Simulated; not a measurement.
Pt: single-point calculation

Pt (I4₁/amd, 2 atoms in the cell), set up with DFT, PBE, all-electron PAW with datasets made for the crystal, scalar-relativistic.

It belongs to a series of runs on one base structure; here: volume scaled by 0.52, crystal datasets.

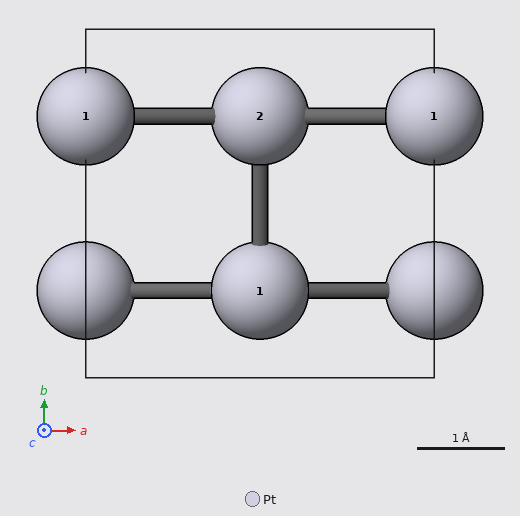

The structure (ball-and-stick view of the cell 2 times as large as that of the calculation, set on its symmetry axes, along the c axis; atoms are numbered from 1 in the order of the input).

The input
```yaml
crystal:
  lattice:
    - [-2.0240487787, 2.0240487787, 1.089081976]
    - [2.0240487787, -2.0240487787, 1.089081976]
    - [2.0240487787, 2.0240487787, -1.089081976]
  atoms:
    - { symbol: Pt, position: [-0.375, -0.125, -0.25] }
    - { symbol: Pt, position: [0.375, 0.125, 0.25] }
kpoints:
  mp_grid: { grid: [16, 16, 16] }
scf:
  occupations: { method: fermi_dirac, width: 0.05 }
hamiltonian:
  xc: pbe
  pseudopotentials: { kind: all_electron, datasets: crystal }
output:
  forces: true
  stress: true
  eigenvalues: true
```

Run on 1 thread of Intel Xeon (Granite Rapids), 32 GiB of memory available, shared host.

Launched with:
```bash
dft run input.yaml --threads 1 --pin off --max-ram 2048MiB --backend cpu --events-out ev --progress --plain --runs-dir out
```

What the program printed
```
hamiltonian.pseudopotentials.datasets: crystal makes datasets for this crystal and solves the spheres of its atoms anew in each pass: cutoff 520.0 eV, the density's 2080.0 eV; recipe 6d0c25a3edfc.33, for an error of 0.50 meV an atom under PBE, 1.0 meV for the cell; an energy difference from a run of another recipe may be off by several times the error for the cell, under r2SCAN by more, where some 0.1 meV an atom stays at smaller errors; Pt in spheres of 1.048 Å, 18 of its electrons in bands, 14 on its site; only band paths and densities of states list, in semicore columns, the levels of the semicore shells that are solved separately: 4f of Pt
Engine: dft, x86_64-unknown-linux-gnu
Pseudopotentials: kind: all_electron
Pseudopotential: Pt, paw, valence charge 32, recommended cutoff 520 eV (normal), crystal/all_electron/pbe/scalar/gaussian/Pt, Koelling and Harmon's equation, gaussian nucleus
Functional definition: PBE
  parameter kappa = 0.804
  parameter beta = 0.06672455060314922
  exchange = pbe_x(kappa = kappa, mu = beta*pi^2/3)
  correlation = pbe_c(beta = beta)
Error: memory limit exceeded: the `scf loop` phase needs 2.99 GiB against the run's memory maximum of 2.00 GiB; largest carriers: site augmentations 2.54 GiB, unmodelled-tail allowance 0.28 GiB, ion tables 0.08 GiB, wavefunctions 0.05 GiB, density mixer 0.02 GiB; this run sums exchange and correlation above basis.xc_grid: 1 (its plan line states the level, which a resume's fixed deck keeps): xc box scratch, where this phase holds it, is freed by typing basis.xc_grid: 1 where that is served, the dense box, on which forces and the stress change with where the atoms sit on the grid; above 1 it holds sets of fields, each of the dense FFT grid's size, one where xc_sum_sets_ram_shed is told, and more where that grid is small for the threads, which a lower --threads can ease, or where more sets divide its points along the first axis more evenly among the threads; basis.xc_grid: 2 can take less where it holds more than four sets; beside a kernel that the sum folds it holds no such fields, which stand under nonlocal-correlation fold; on files that bring a core charge a lower level frees more under converged xc re-evaluation or converged xc re-evaluation excess, where this phase holds it, and far more under ion tables or, behind the SCF, source scf tables, which hold that charge on the exchange–correlation grid, the cube of the level in points for each point of the dense grid (where the key is left out runs that use forces, runs that use the stress, dielectric runs by a finite field, finite-displacement phonons, runs of phonons.displacement_patterns under a GGA or a meta-GGA, phonons by method: dfpt, dielectric runs by the response, runs on support functions, runs on PAW files under a meta-GGA or a hybrid on one, runs at kind: all_electron or under a hybrid on a GGA, runs under a text's formulas of a gradient, and runs on PAW files that evaluate rPW86 or Becke's exchange or LYP's correlation can take a finer level, which can go by the root key accuracy; a number is taken as typed; a frozen pass over a finer state takes that state's level too); a lower level also moves a phonon response's frequencies, a U that a linear-response series measures and a field's Born charges, by the response (dielectric, § Limitations, in the input reference) or by a finite field; with basis.ecutrho_ratio left out a phonons.method: dfpt run under a GGA can take a denser grid at level 1, and more memory; under checkpoint.post_process_only, output.atomic_orbital_hamiltonian's pass stands at its saved state's level: that level is lowered only in the run that saves the state, and a lower --threads takes less chiefly on a dense grid that is small for the threads; wavefunction blocks cannot be spilled: a run that solves its atoms' spheres anew in each pass reads every wavefunction block at once
with nothing else changed it takes a maximum of at least 2.99 GiB, with nothing to spare, and 3.29 GiB leaves up to a tenth: --max-ram 3.29GiB where that set the maximum, else more of the term that did, and with no share typed, where 3.29 GiB is over 0.88 of the host's memory or its container's limit, a share of 0.88 or more that holds the maximum too (--max-ram-frac F), where one does; The budget is ten elevenths of this run's memory maximum, which was set by `override`, `--max-ram`. Only more of that lifts it, as far as the next of its terms, where there is one: `probe`, the memory found free on the host or within its container's limit (plus what this process already holds); `hard-limit-fraction`, `--max-ram-frac`'s share of the host's memory or its container's limit, at most the whole. Or run on fewer --threads (every phase holds memory for each worker), or reduce the deck (k-points, bands, cutoff, basis.xc_grid; a resume cannot: its deck is fixed); --dry-run prints the memory plan (there is none under scf.eigensolver.kind: dense, nor of a phonons: deck that is refused for the q-mesh of its integrals; under relax.cell it leaves out what runs after the relaxation; the manual's page Python interface lists what else it leaves out, under The engine at run.memory_plan())
```

Outcome

- outcome: refused by the program
- space group (tolerance 0.01 Å): I4₁/amd (141)

Diagnosis

The program refused the input: “memory limit exceeded: the `scf loop` phase needs 2.99 GiB against the run's memory maximum of 2.00 GiB; largest carriers: site augmentations 2.54 GiB, unmodelled-tail allowance 0.28 GiB, ion tables 0.08 GiB, wavefunctions 0.05 GiB, density mixer 0.02 GiB …”

The run behind this (2 atoms in its input) lasted 0.41 s of wall time on one thread of Intel Xeon 6975P-C (Granite Rapids). The machine was shared with other jobs. The program was a development build.
